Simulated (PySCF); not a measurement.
# C2H4F3OSi (SMILES O[SiH2][CH]C(F)(F)F) (doublet): what the fields show

```xyz
11

O     1.6397   -0.7907    0.9359
Si    1.3928    0.4053   -0.1154
C    -0.3931    0.5635   -0.6266
C    -1.4479   -0.2887   -0.0719
F    -1.5391   -1.4941   -0.6921
F    -1.2562   -0.5895    1.2350
F    -2.6775    0.2505   -0.1493
H     1.0676   -0.9946    1.6721
H     1.7605    1.7089    0.4463
H     2.1899   -0.0038   -1.2653
H    -0.7311    1.2359   -1.3947
```

Geometry: GFN2-xTB.

All numbers below come from UKS B3LYP, pcH-1 on C F H O Si, non-relativistic, mean-field spin-orbit, GIAO in PySCF.

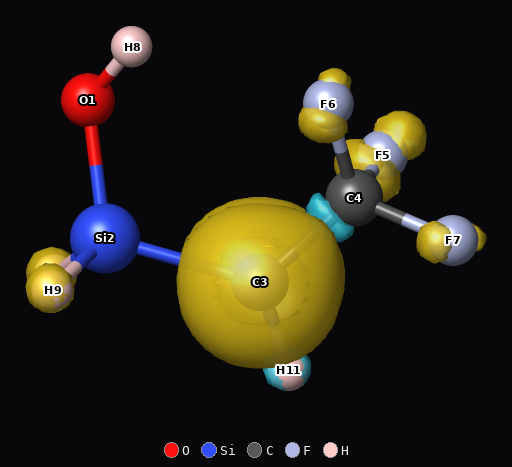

Figure 1. Isosurfaces of the spin density (α minus β) at +0.03 (yellow) and −0.03 e/Å³ (cyan), seen across its widest extent.

Describe the spin distribution.

Answer. The unpaired spin (1 electron) lies mostly on C3 (about 0.7), in electrons by Hirshfeld's partition.

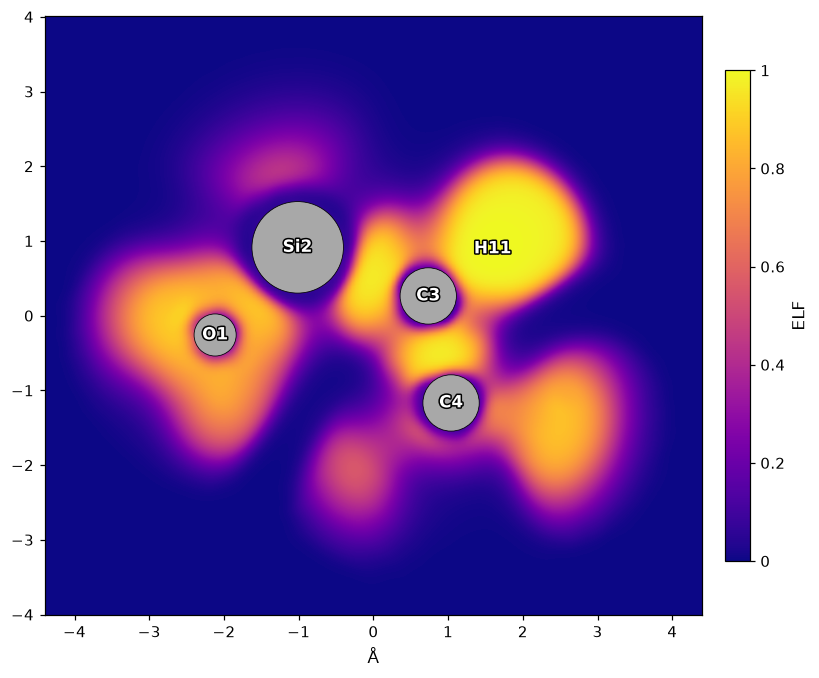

Figure 2. Electron localisation function on the plane of atoms O1, Si2 and C3. Grey discs cover the atomic cores.

Read the bonding off the picture.

Answer. The plane passes through O, Si, C and H nuclei.
C–C (1.47 Å): the ELF peaks at about 0.95 between the atoms; localised, covalent bonding.
Si–O (1.61 Å): the ELF peaks at about 0.85 between the atoms; a polar covalent bond.
C–Si (1.86 Å): the ELF peaks at about 0.95 between the atoms: a covalent bond.
C–H (1.08 Å): the ELF climbs to about 1 towards the hydrogen, as it does in any bond to H; an ordinary covalent bond to hydrogen.
The ELF also peaks beside F7 and O1, away from the bonds: non-bonding electrons, paired or unpaired.

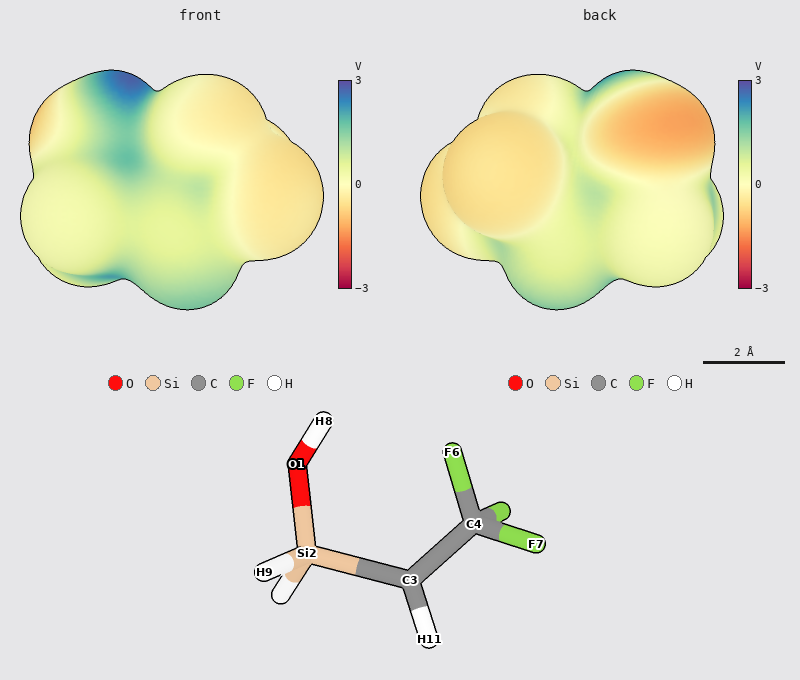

Figure 3. The electrostatic potential painted on the density surface at 0.002 e/bohr³, seen from the front and from behind; the colour scale runs from red (negative) to blue (positive). The bare structure is drawn below in the same view.

Which sites attract a positive test charge, and which a negative one?

Answer. A positive charge is drawn to the negative regions and a negative charge to the positive ones. The most negative region (about −1.3 V, or −30 kcal/mol for a unit charge) lies over O1, the most positive (about +2.6 V, or +60 kcal/mol for a unit charge) over H8. O1 is a likely acceptor of a hydrogen bond.

Time and hardware: the PySCF run behind this (11 atoms in its input) took 39 s on one thread of Arm Neoverse V2, with a peak memory of 0.86 GiB. The host was shared with other jobs, which can slow a run.
